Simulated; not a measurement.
# Ba7CaGe8 (Ca on 12 % of the Ba sites, one arrangement): unfolded bands

How much of the parent's band structure survives the second element in Ba7CaGe8 (Ca on 12 % of the Ba sites, one arrangement)? Spin–orbit coupling is left out of the bands unless a step names it.

Calculated with an electronic-structure code; DFT, PBE, plane-wave PAW, default files, scalar-relativistic.

The structure was built from a prototype and need not be the compound's stable phase.

## 1. The starting structure

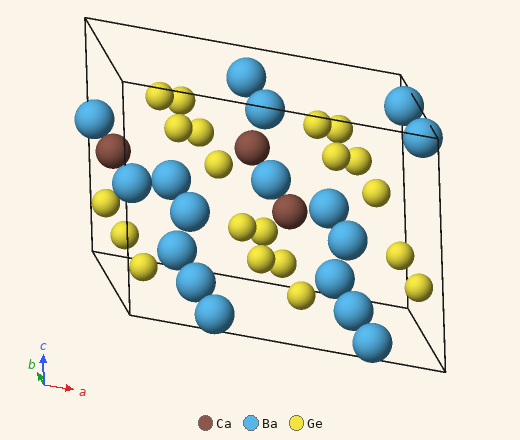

The cell as given, slightly off an axis (calcium brown, barium blue, germanium yellow). This picture shows the conventional cell, with its axes. Some periodic images of atoms are drawn too.

Coordinates:

```cif
data_structure
_symmetry_space_group_name_H-M 'P 1'
_symmetry_Int_Tables_number 1
_cell_length_a 7.6948
_cell_length_b 7.6948
_cell_length_c 9.5351
_cell_angle_alpha 77.343
_cell_angle_beta 77.343
_cell_angle_gamma 67.314
_cell_volume 502.53
loop_
_atom_site_label
_atom_site_type_symbol
_atom_site_fract_x
_atom_site_fract_y
_atom_site_fract_z
_atom_site_occupancy
Ca1 Ca 0.52000 0.77000 0.43000 1
Ba2 Ba 0.77000 0.02000 0.93000 1
Ba3 Ba 0.02000 0.27000 0.43000 1
Ba4 Ba 0.27000 0.52000 0.93000 1
Ba5 Ba 0.73000 0.48000 0.07000 1
Ba6 Ba 0.98000 0.73000 0.57000 1
Ba7 Ba 0.23000 0.98000 0.07000 1
Ba8 Ba 0.48000 0.23000 0.57000 1
Ge9 Ge 0.29800 0.54800 0.28200 1
Ge10 Ge 0.54800 0.79800 0.78200 1
Ge11 Ge 0.79800 0.04800 0.28200 1
Ge12 Ge 0.04800 0.29800 0.78200 1
Ge13 Ge 0.95200 0.70200 0.21800 1
Ge14 Ge 0.20200 0.95200 0.71800 1
Ge15 Ge 0.45200 0.20200 0.21800 1
Ge16 Ge 0.70200 0.45200 0.71800 1
```

## 2. Relaxation

Atoms near a foreign or missing neighbour move off the ideal sites, so they are relaxed first.

input.yaml

```yaml
crystal:
  lattice:
    - [-2.4973626577, 5.8980298927, -4.2646241863]
    - [-2.4973626577, 5.8980298927, 4.2646241863]
    - [7.4920879732, 5.8980298927, 0.0]
  atoms:
    - { symbol: Ca, position: [0.52, 0.77, 0.43] }
    - { symbol: Ba, position: [0.77, 0.02, 0.93] }
    - { symbol: Ba, position: [0.02, 0.27, 0.43] }
    - { symbol: Ba, position: [0.27, 0.52, 0.93] }
    - { symbol: Ba, position: [0.73, 0.48, 0.07] }
    - { symbol: Ba, position: [0.98, 0.73, 0.57] }
    - { symbol: Ba, position: [0.23, 0.98, 0.07] }
    - { symbol: Ba, position: [0.48, 0.23, 0.57] }
    - { symbol: Ge, position: [0.298, 0.548, 0.282] }
    - { symbol: Ge, position: [0.548, 0.798, 0.782] }
    - { symbol: Ge, position: [0.798, 0.048, 0.282] }
    - { symbol: Ge, position: [0.048, 0.298, 0.782] }
    - { symbol: Ge, position: [0.952, 0.702, 0.218] }
    - { symbol: Ge, position: [0.202, 0.952, 0.718] }
    - { symbol: Ge, position: [0.452, 0.202, 0.218] }
    - { symbol: Ge, position: [0.702, 0.452, 0.718] }
kpoints:
  mp_grid: { grid: [4, 4, 4] }
scf:
  occupations: { method: fermi_dirac, width: 0.05 }
  n_extra_bands: 18
hamiltonian:
  xc: pbe
  pseudopotentials: { kind: paw }
output:
  forces: true
relax:
  f_tol: 0.04
  max_steps: 40
```

Started as:

```console
$ dft run input.yaml --threads 8 --pin off --max-ram 20480MiB --backend cpu --events-out ev --progress --plain --runs-dir out
```

Numbers of over 12 decimals in the logs are rounded to 6 here.

Output:

```text
scf.n_extra_bands = 18 over 96 filled bands (N_el = 192.0): the run solves 114 bands
Engine: dft, x86_64-unknown-linux-gnu
Pseudopotentials: kind: paw
Pseudopotential: Ca, paw, valence charge 10, recommended cutoff 420 eV (normal), Ca.paw
Pseudopotential: Ba, paw, valence charge 10, recommended cutoff 420 eV (normal), Ba.paw
Pseudopotential: Ge, paw, valence charge 14, recommended cutoff 420 eV (normal), Ge.paw
Functional definition: PBE
  parameter kappa = 0.804
  parameter beta = 0.066725
  exchange = pbe_x(kappa = kappa, mu = beta*pi^2/3)
  correlation = pbe_c(beta = beta)
Crystal: 16 atoms, lattice volume = 502.527 Å³
Basis set: ecut = 420 eV, 9803 PW (Γ), exchange–correlation on 108×108×128 points (8 copies of the dense FFT grid, shifted against one another)
Bands: 114, of which v1, the nominal top of the filled ones, is band 96 counted from 1 (95 counted from 0)
Symmetry: 2 space group operations
Space group: Cm (ITA 8), of the structure as read, at distance tolerance 8.0e-5 Å
k-points: 24 of 64 (time reversal used)
Non-local potential: Ca, projectors of the file, l = 0: 3, l = 1: 2, l = 2: 2
Non-local potential: Ba, projectors of the file, l = 0: 3, l = 1: 2, l = 2: 2, l = 3: 2
Non-local potential: Ge, projectors of the file, l = 0: 2, l = 1: 2, l = 2: 3, l = 3: 1
PAW form: soft (Blöchl's): semilocal exchange-correlation on the pseudo side does not see the compensation charge
PAW one-centre angular grid: Ca, 110 points (default); XC on 64 Gauss nodes
PAW one-centre angular grid: Ba, 194 points (default); XC on 64 Gauss nodes
PAW one-centre angular grid: Ge, 590 points (default); XC on 64 Gauss nodes
Initial density: superposition of atomic densities (neutral atoms: chi_scale 0, normalization atom), corrected by the library's trained network
Initial wavefunctions: pseudopotential atomic-orbital guess
Functional: x = pbe(κ = 0.804, μ = 0.219515), c = pbe(β = 0.066725)
SCF iter   1: F=—  HF=-77833.060162 eV  |F-HF|=—  |Δ(HF+E_count)|=         —  Δρ=1.64e-3  dr2=2.83e-2  ethr=1.77e-3  ⟨swp⟩=9.9  Hψ=12828  notcnv=0  defer=12
preconditioner: auto → Kerker (q_TF=auto, 2.324 Å⁻¹)  [metal: Δε(μ)=0.025 eV  Ē_g=9.764 eV  σ=0.050 eV  W_gap=0.12  n_scr=96 (ndim 8)  ℏωp=15.7 eV  f_vac=0.000  D(μ)=5.56/eV (n_scr^D=22)]
SCF iter   2: F=—  HF=-77833.061829 eV  |F-HF|=—  |Δ(HF+E_count)|=   1.67e-3  Δρ=1.14e-3  dr2=1.60e-2  ethr=1.48e-5  ⟨swp⟩=2.0  Hψ=3814  notcnv=0  defer=47
SCF iter   3: F=—  HF=-77833.060303 eV  |F-HF|=—  |Δ(HF+E_count)|=   1.53e-3  Δρ=2.64e-4  dr2=1.31e-3  ethr=8.34e-6  ⟨swp⟩=2.0  Hψ=3225  notcnv=0  defer=47
SCF iter   4: F=—  HF=-77833.060239 eV  |F-HF|=—  |Δ(HF+E_count)|=   6.39e-5  Δρ=1.56e-4  dr2=4.77e-4  ethr=6.84e-7  ⟨swp⟩=2.0  Hψ=4848  notcnv=0  defer=47
SCF iter   5: F=—  HF=-77833.060221 eV  |F-HF|=—  |Δ(HF+E_count)|=   1.79e-5  Δρ=1.07e-4  dr2=8.82e-5  ethr=2.48e-7  ⟨swp⟩=2.0  Hψ=4755  notcnv=0  defer=47
SCF iter   6: F=-77833.060172 eV  HF=-77833.060173 eV  |F-HF|=9.60e-7  |Δ(HF+E_count)|=   4.82e-5  Δρ=3.27e-5  dr2=7.42e-6  ethr=2.08e-8  ⟨swp⟩=4.0  Hψ=9777  notcnv=0
SCF 1 converged in 6 iterations: F = -77833.060172 eV  dr2 = 7.42e-6
  greatest PAW one-centre occupation: 0.998 electrons in one spin orbital (limit 2), on the Ge atom at site 14 (counted from 0), in its partial waves of l = 2
relax step   1: F+E_penalty+E_count = -77833.06017219 eV  Δ(F+E_penalty+E_count) = +0.000e0 eV  max|allowed force component| = 5.283e-1 eV/Å  Δτ_max = 0.0000 Å  (6 SCF iters, dr2 threshold 4.00e-5 eV, accepted)
Initial density: handed on by an earlier stage of this run
Initial wavefunctions: those handed on with the density
iter 1 solved again at ethr=6.28e-5 eV; its pass at ethr=3.10e-3 eV (dr2=1.21e-1 eV) is discarded
SCF iter   1: F=—  HF=-77833.229594 eV  |F-HF|=—  |Δ(HF+E_count)|=         —  Δρ=4.51e-3  dr2=1.29e-1  ethr=6.28e-5  ⟨swp⟩=1.5  Hψ=9746  notcnv=0  defer=95
preconditioner: auto → Kerker (q_TF=auto, 2.324 Å⁻¹)  [metal: Δε(μ)=0.027 eV  Ē_g=9.771 eV  σ=0.050 eV  W_gap=0.13  n_scr=96 (ndim 8)  ℏωp=15.7 eV  f_vac=0.000  D(μ)=5.03/eV (n_scr^D=18)]
SCF iter   2: F=—  HF=-77833.205942 eV  |F-HF|=—  |Δ(HF+E_count)|=   2.37e-2  Δρ=2.50e-3  dr2=4.66e-2  ethr=6.28e-5  ⟨swp⟩=2.0  Hψ=4110  notcnv=0  defer=95
SCF iter   3: F=—  HF=-77833.194191 eV  |F-HF|=—  |Δ(HF+E_count)|=   1.18e-2  Δρ=3.78e-4  dr2=2.11e-3  ethr=2.43e-5  ⟨swp⟩=2.0  Hψ=4505  notcnv=0  defer=95
SCF iter   4: F=—  HF=-77833.194181 eV  |F-HF|=—  |Δ(HF+E_count)|=   1.04e-5  Δρ=2.00e-4  dr2=3.41e-4  ethr=1.10e-6  ⟨swp⟩=2.0  Hψ=4834  notcnv=0  defer=100
SCF iter   5: F=—  HF=-77833.194018 eV  |F-HF|=—  |Δ(HF+E_count)|=   1.63e-4  Δρ=8.03e-5  dr2=6.30e-5  ethr=1.78e-7  ⟨swp⟩=2.0  Hψ=4756  notcnv=0  defer=100
SCF iter   6: F=-77833.194018 eV  HF=-77833.194019 eV  |F-HF|=7.29e-7  |Δ(HF+E_count)|=   9.60e-7  Δρ=2.98e-5  dr2=9.51e-6  ethr=9.09e-9  ⟨swp⟩=4.9  Hψ=9797  notcnv=0
SCF 2 converged in 6 iterations: F = -77833.194018 eV  dr2 = 9.51e-6
  greatest PAW one-centre occupation: 0.998 electrons in one spin orbital (limit 2), on the Ge atom at site 10 (counted from 0), in its partial waves of l = 2
relax step   2: F+E_penalty+E_count = -77833.19401802 eV  Δ(F+E_penalty+E_count) = -1.338e-1 eV  max|allowed force component| = 1.891e-1 eV/Å  Δτ_max = 0.1658 Å  (6 SCF iters, dr2 threshold 1.74e-5 eV, accepted)
SCF iter   1: F=—  HF=-77833.222206 eV  |F-HF|=—  |Δ(HF+E_count)|=         —  Δρ=2.11e-3  dr2=2.99e-2  ethr=1.76e-4  ⟨swp⟩=5.2  Hψ=5752  notcnv=0  defer=104
preconditioner: auto → Kerker (q_TF=auto, 2.324 Å⁻¹)  [metal: Δε(μ)=0.024 eV  Ē_g=9.785 eV  σ=0.050 eV  W_gap=0.12  n_scr=96 (ndim 8)  ℏωp=15.7 eV  f_vac=0.000  D(μ)=5.01/eV (n_scr^D=18)]
SCF iter   2: F=—  HF=-77833.217320 eV  |F-HF|=—  |Δ(HF+E_count)|=   4.89e-3  Δρ=1.21e-3  dr2=1.18e-2  ethr=1.56e-5  ⟨swp⟩=2.0  Hψ=3400  notcnv=0  defer=104
SCF iter   3: F=—  HF=-77833.214500 eV  |F-HF|=—  |Δ(HF+E_count)|=   2.82e-3  Δρ=2.04e-4  dr2=6.02e-4  ethr=6.15e-6  ⟨swp⟩=2.0  Hψ=3791  notcnv=0  defer=104
SCF iter   4: F=—  HF=-77833.214704 eV  |F-HF|=—  |Δ(HF+E_count)|=   2.03e-4  Δρ=1.05e-4  dr2=1.34e-4  ethr=3.14e-7  ⟨swp⟩=2.0  Hψ=4750  notcnv=0  defer=104
SCF iter   5: F=—  HF=-77833.214665 eV  |F-HF|=—  |Δ(HF+E_count)|=   3.84e-5  Δρ=4.48e-5  dr2=3.49e-5  ethr=6.97e-8  ⟨swp⟩=2.0  Hψ=4748  notcnv=0  defer=104
SCF iter   6: F=—  HF=-77833.214662 eV  |F-HF|=—  |Δ(HF+E_count)|=   3.68e-6  Δρ=1.78e-5  dr2=5.99e-6  ethr=1.82e-8  ⟨swp⟩=2.0  Hψ=4749  notcnv=0  defer=104
SCF iter   7: F=-77833.214661 eV  HF=-77833.214662 eV  |F-HF|=3.29e-7  |Δ(HF+E_count)|=   2.16e-7  Δρ=5.71e-6  dr2=6.91e-7  ethr=1.16e-9  ⟨swp⟩=4.0  Hψ=9774  notcnv=0
SCF 3 converged in 7 iterations: F = -77833.214661 eV  dr2 = 6.91e-7
relax step   3: F+E_penalty+E_count = -77833.21466140 eV  Δ(F+E_penalty+E_count) = -2.064e-2 eV  max|allowed force component| = 8.178e-2 eV/Å  Δτ_max = 0.0930 Å  (7 SCF iters, dr2 threshold 2.24e-6 eV, accepted)
SCF iter   1: F=—  HF=-77833.219696 eV  |F-HF|=—  |Δ(HF+E_count)|=         —  Δρ=1.18e-3  dr2=1.16e-2  ethr=3.47e-5  ⟨swp⟩=3.1  Hψ=4725  notcnv=0  defer=103
preconditioner: auto → Kerker (q_TF=auto, 2.324 Å⁻¹)  [metal: Δε(μ)=0.032 eV  Ē_g=9.789 eV  σ=0.050 eV  W_gap=0.16  n_scr=96 (ndim 8)  ℏωp=15.7 eV  f_vac=0.000  D(μ)=5.01/eV (n_scr^D=18)]
SCF iter   2: F=—  HF=-77833.218185 eV  |F-HF|=—  |Δ(HF+E_count)|=   1.51e-3  Δρ=6.76e-4  dr2=4.64e-3  ethr=6.02e-6  ⟨swp⟩=1.0  Hψ=3168  notcnv=0  defer=103
SCF iter   3: F=—  HF=-77833.217325 eV  |F-HF|=—  |Δ(HF+E_count)|=   8.60e-4  Δρ=1.20e-4  dr2=1.66e-4  ethr=2.42e-6  ⟨swp⟩=2.7  Hψ=4706  notcnv=0  defer=103
SCF iter   4: F=—  HF=-77833.217312 eV  |F-HF|=—  |Δ(HF+E_count)|=   1.30e-5  Δρ=6.61e-5  dr2=5.15e-5  ethr=8.62e-8  ⟨swp⟩=2.0  Hψ=4750  notcnv=0  defer=103
SCF iter   5: F=—  HF=-77833.217578 eV  |F-HF|=—  |Δ(HF+E_count)|=   2.66e-4  Δρ=2.23e-5  dr2=9.50e-6  ethr=2.68e-8  ⟨swp⟩=2.0  Hψ=4751  notcnv=0  defer=103
SCF iter   6: F=—  HF=-77833.217578 eV  |F-HF|=—  |Δ(HF+E_count)|=   4.11e-7  Δρ=9.45e-6  dr2=6.45e-7  ethr=4.95e-9  ⟨swp⟩=2.0  Hψ=3504  notcnv=0  defer=103
SCF iter   7: F=-77833.217578 eV  HF=-77833.217578 eV  |F-HF|=1.43e-9  |Δ(HF+E_count)|=   2.23e-7  Δρ=2.78e-6  dr2=9.38e-8  ethr=5.21e-11  ⟨swp⟩=5.0  Hψ=9988  notcnv=0
SCF 4 converged in 7 iterations: F = -77833.217578 eV  dr2 = 9.38e-8
relax step   4: F+E_penalty+E_count = -77833.21757802 eV  Δ(F+E_penalty+E_count) = -2.917e-3 eV  max|allowed force component| = 1.908e-2 eV/Å  Δτ_max = 0.0359 Å  (7 SCF iters, accepted)
SCF converged after 7 iterations
Free energy (F): -77833.217578 eV
Harris-Foulkes:  -77833.217578 eV  (|F-HF|=1.43e-9)
Internal energy: -77833.176652 eV  (E = F + TS)
E sigma→0 (E₀):  -77833.197115 eV
Entropy (-TS):   -0.040926 eV (-2.558 meV/atom)
Fermi energy:    9.039017 eV
--- Per-component energies (eV) ---
  E_band       = -1534.382987
  E_kinetic    = 2354.654960
  E_local      = -24779.138999  (includes V_loc(G=0)·N_el)
  E_nonlocal   = 3802.166507
  E_hartree    = 10768.758051
  E_xc         = -1923.225563
  E_vxc        = -1644.259557  (∫ρ·V_xc dr)
  E_paw        = -53590.859712  (= ΣΔE_a)
  E_vpaw       = -2805.326157  (= ΣTr[D̂ρ^β])
  E_aug_tail   = 0.002414  (compensation charges beyond the density's cutoff)
  E_ewald      = -14465.534310
  E_smearing   = -0.040926  (= −TS)
  E_closure    = -0.000000  (closes the sum)
  Σ components = -77833.217578   (vs F -77833.217578, Δ=0.00e0)
--- Forces (eV/Å), atoms counted from 1 ---
  atom   1  Ca     0.00921148    -0.00764556     0.00000000
  atom   2  Ba    -0.00568051    -0.00034718     0.00000000
  atom   3  Ba     0.00016296     0.00748880     0.00000000
  atom   4  Ba    -0.00290178    -0.01114635     0.00000000
  atom   5  Ba    -0.00265353     0.00335792    -0.01188208
  atom   6  Ba    -0.00099039    -0.00230436    -0.01031621
  atom   7  Ba    -0.00265353     0.00335792     0.01188208
  atom   8  Ba    -0.00099039    -0.00230436     0.01031621
  atom   9  Ge     0.00499704    -0.01441257     0.00000000
  atom  10  Ge     0.00350743     0.00802492     0.00000000
  atom  11  Ge    -0.00796346     0.01907530     0.00000000
  atom  12  Ge    -0.00655263     0.01594430     0.00000000
  atom  13  Ge     0.00620170    -0.00969936    -0.00735337
  atom  14  Ge     0.00005957     0.00015570     0.00427322
  atom  15  Ge     0.00620170    -0.00969936     0.00735337
  atom  16  Ge     0.00005957     0.00015570    -0.00427322
  max |Σ_I F_I| component: 1.52e-5 eV/Å
--- Relaxed structure (4 steps of the walk, 4 accepted, 0 SCFs on fresh bases) ---
  F+E_penalty+E_count = -77833.21757802 eV   max|allowed force component| = 1.908e-2 eV/Å
  atoms:
    - { symbol: Ca, position: [0.537163, 0.787163, 0.441783] }
    - { symbol: Ba, position: [0.771102, 0.021102, 0.928348] }
    - { symbol: Ba, position: [0.017755, 0.267755, 0.429022] }
    - { symbol: Ba, position: [0.268991, 0.518991, 0.930861] }
    - { symbol: Ba, position: [0.722801, 0.480010, 0.071577] }
    - { symbol: Ba, position: [0.988548, 0.727300, 0.568203] }
    - { symbol: Ba, position: [0.230010, 0.972801, 0.071577] }
    - { symbol: Ba, position: [0.477300, 0.238548, 0.568203] }
    - { symbol: Ge, position: [0.298134, 0.548134, 0.283268] }
    - { symbol: Ge, position: [0.552844, 0.802844, 0.777203] }
    - { symbol: Ge, position: [0.794197, 0.044197, 0.286715] }
    - { symbol: Ge, position: [0.047143, 0.297143, 0.780522] }
    - { symbol: Ge, position: [0.940344, 0.699858, 0.220557] }
    - { symbol: Ge, position: [0.207447, 0.946361, 0.710802] }
    - { symbol: Ge, position: [0.449858, 0.190344, 0.220557] }
    - { symbol: Ge, position: [0.696361, 0.457447, 0.710802] }
```

Run time: 21 s. Hardware: 8 threads of AMD EPYC 9B45 (Zen 5), shared host; peak memory 2.8 GiB; 2.6 min of CPU time.

Step by step:

```csv
step,energy less that of the first step (eV),largest force component (eV/Å)
1,0.0000,0.5283
2,-0.1338,0.1891
3,-0.1545,0.0818
4,-0.1574,0.0191
```

The run keeps the 2 symmetry operations that it works with, so distortions that break them were not tested.

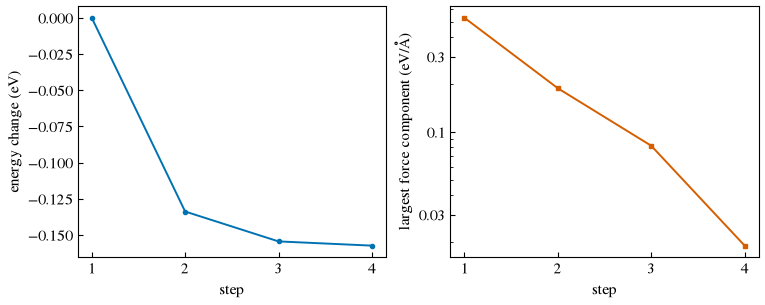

Energy and largest force along the relaxation.

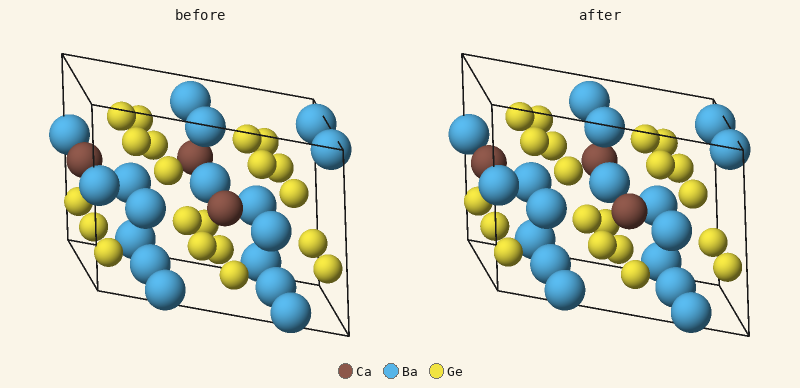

The structure before and after the relaxation, drawn at the same scale.

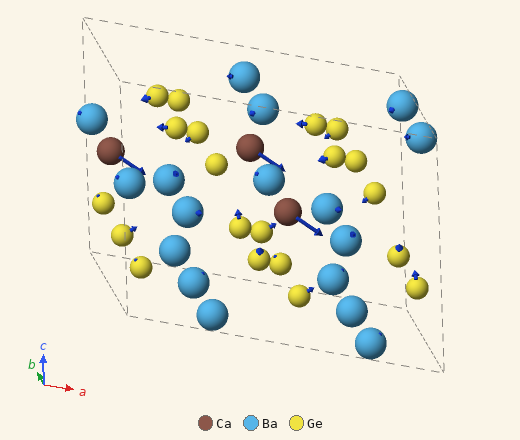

Displacements in the relaxation, exaggerated; the longest in the cell stands for 0.27 Å. Some periodic images of atoms are drawn too.

The atoms that moved most (Å):

```csv
atom,dx,dy,dz,length
Ca1,0.003,0.272,0.000,0.272
Ge15,0.054,-0.066,-0.041,0.094
Ge13,0.054,-0.066,0.041,0.094
Ge16,-0.053,-0.044,0.047,0.084
Ge14,-0.053,-0.044,-0.047,0.084
Ge10,-0.060,0.029,0.000,0.067
Ba6,-0.028,0.024,-0.048,0.060
Ba8,-0.028,0.024,0.048,0.060
```

Numbers from this step:

```
free energy             : -77833.2176 eV
energy at zero smearing : -77833.1971 eV
smearing term TS        : 0.04093 eV
Fermi energy            : 9.039 eV
symmetry operations     : 2
```

The relaxation ends 9.8 meV an atom lower, with a largest force component of 0.019 eV/Å.

(Continued in part 2 of 3.)

[Logs are printed without paths, hosts, clocks, repeated set-up lines and the standing remarks that a program may print on its own settings, such as how far it seeks lower states.]

[Hosts, paths, dates, database ids (printed as entryN), source tags and the programs' standing remarks are cut or masked in the printed files.]

[Maps of the electrostatic potential energy from the program leave out the sawtooth potential of an applied field or a dipole correction, so their vacuum need not be flat; work functions include it.]
